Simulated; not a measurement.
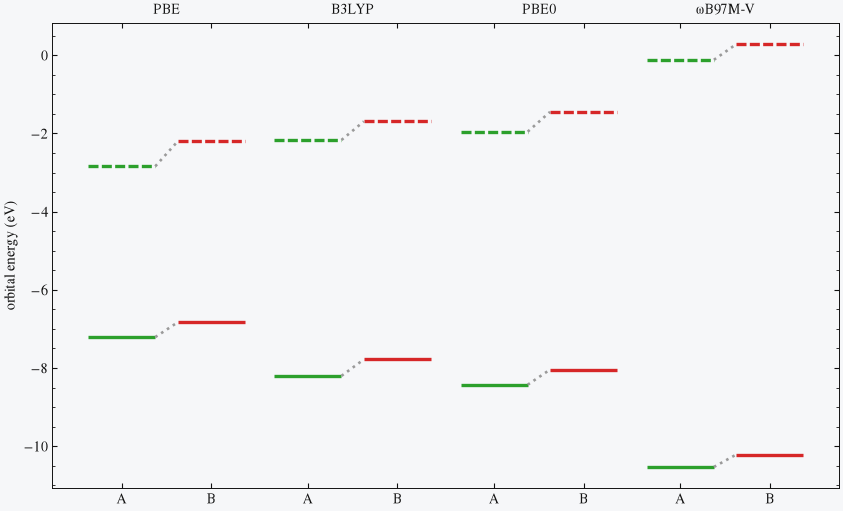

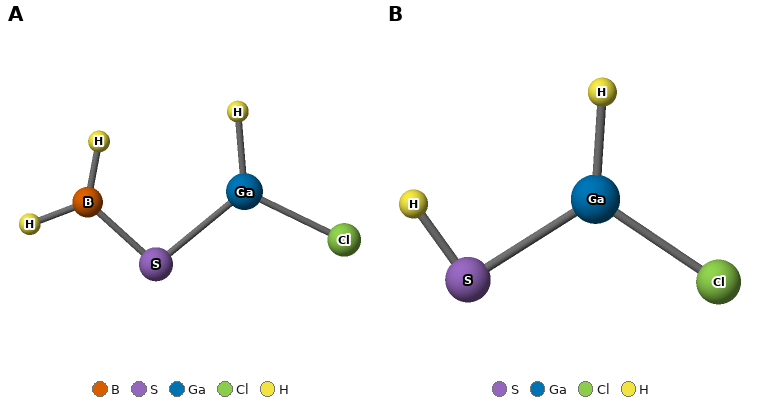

One change: A, GaBH₃SCl (SMILES B[S][GaH][Cl]), becomes B, GaH₂SCl (SMILES [SH][GaH][Cl]). BH₂ on S is replaced by H. HOMO (solid) and LUMO (dashed) computed in def2-TZVPP at PBE0-D4/def2-TZVP geometries, both minima by their frequencies, gas phase. Empty levels above zero depend strongly on the basis.

### What does the change do to HOMO and LUMO?

PBE: the HOMO rises by 0.38 eV, the LUMO rises by 0.64 eV, and the separation goes from 4.37 to 4.63 eV. B3LYP: the HOMO rises by 0.42 eV, the LUMO rises by 0.48 eV, and the separation goes from 6.03 to 6.09 eV. PBE0: the HOMO rises by 0.39 eV, the LUMO rises by 0.51 eV, and the separation goes from 6.47 to 6.59 eV. ωB97M-V: the HOMO rises by 0.32 eV, the LUMO rises by 0.40 eV, and the separation goes from 10.41 to 10.50 eV.

### Do the functionals agree on the effect?

They agree on the direction for both levels; the HOMO shift lies between 0.32 and 0.42 eV and the LUMO shift between 0.40 and 0.64 eV, while the separations themselves differ by up to 6.0 eV between functionals.

Known limits of this run: one conformer of each flexible molecule.
